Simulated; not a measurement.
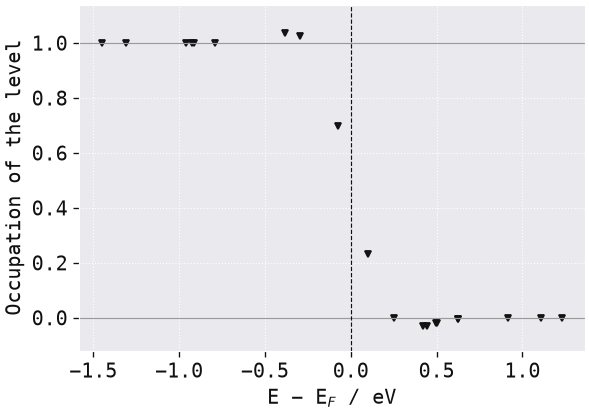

Occupations of the one-electron levels of the k mesh against their energy, from a run on LuHg, space group Pm-3m (No. 221), 2 atoms in the cell, with the program.

> Name the smearing function and its width.

Methfessel-Paxton smearing with a width of 0.3 eV. The occupations overshoot on both sides, up to 1.035 below the Fermi level and down to −0.031 above it; for the first-order scheme these extremes (±0.035) lie 1.22 widths, here 0.37 eV, from the Fermi level.

> Is that width safe?

It is wide: energies, forces and moments pick up smearing errors, and small gaps get partly filled, so it should be reduced or extrapolated to zero width.

The run behind this (2 atoms in its input) needed 4.1 s of wall time on 4 threads of Arm Neoverse V1, with a peak memory of 0.55 GiB. The host was shared, so the time is rough. The program was a development build.
